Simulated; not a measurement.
System: the Np¹²⁺ ion, configuration [Kr] 4d10 4f14 5s2 5p5 5d10 6s2 6p2 (high spin). Computed with the in-house radial solver: scalar-relativistic Kohn-Sham, r2SCAN, spin-polarised, spherical densities, finite nucleus.

Wanted: the number of electrons inside radius r (solid) and the radial density 4πr²ρ (dashed).

The count levels off at 81 electrons. Half of them lie within 0.293 bohr, 90 % within 0.916 bohr and 99 % within 1.69 bohr. The radial density has minima at 0.0171, 0.0737 and 0.205 bohr, where the count stands at 1.8, 10.9 and 30.1; these part the shells that the density resolves.

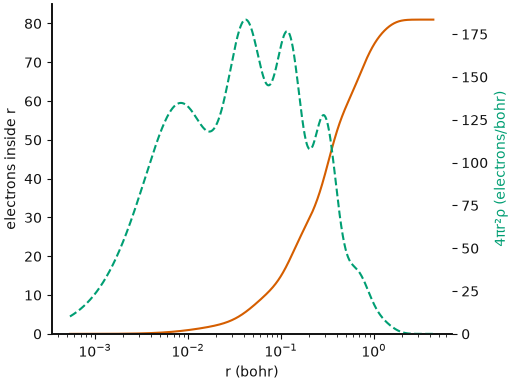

Cost: the run behind this took 0.29 s on one thread (processor not recorded).
